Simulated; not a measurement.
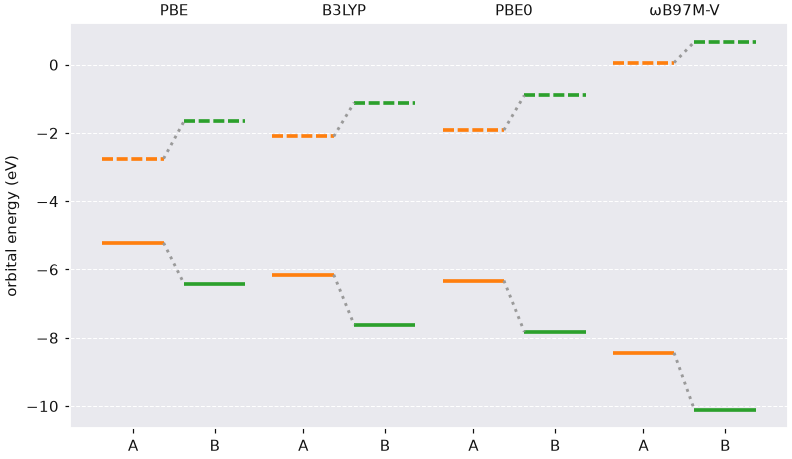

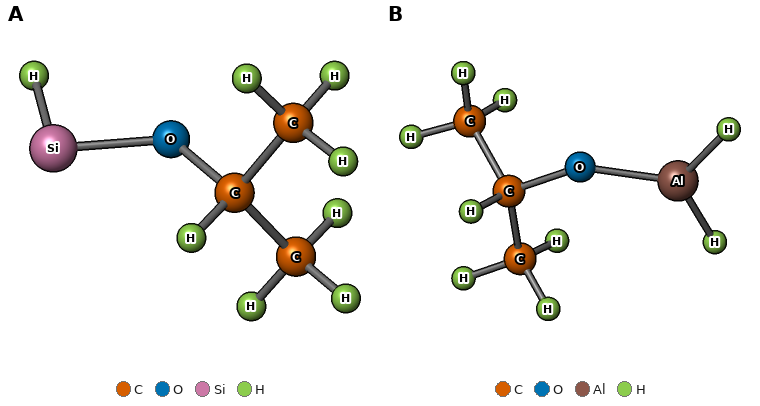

One change: A, C₃H₈OSi (SMILES CC(C)O[SiH]), becomes B, C₃H₉AlO (SMILES CC(C)[O][AlH2]). SiH on O is replaced by AlH₂. HOMO (solid) and LUMO (dashed) computed in def2-TZVPP at PBE0-D4/def2-TZVP geometries, both minima by their frequencies, gas phase. Empty levels above zero depend strongly on the basis.

### What does the change do to HOMO and LUMO?

PBE: the HOMO falls by 1.20 eV, the LUMO rises by 1.09 eV, and the separation goes from 2.47 to 4.76 eV. B3LYP: the HOMO falls by 1.47 eV, the LUMO rises by 0.99 eV, and the separation goes from 4.05 to 6.51 eV. PBE0: the HOMO falls by 1.50 eV, the LUMO rises by 1.02 eV, and the separation goes from 4.41 to 6.93 eV. ωB97M-V: the HOMO falls by 1.68 eV, the LUMO rises by 0.61 eV, and the separation goes from 8.50 to 10.79 eV.

### Do the functionals agree on the effect?

They agree on the direction for both levels; the HOMO shift lies between −1.68 and −1.20 eV and the LUMO shift between 0.61 and 1.09 eV, while the separations themselves differ by up to 6.0 eV between functionals.

Caveats: one conformer of each flexible molecule.
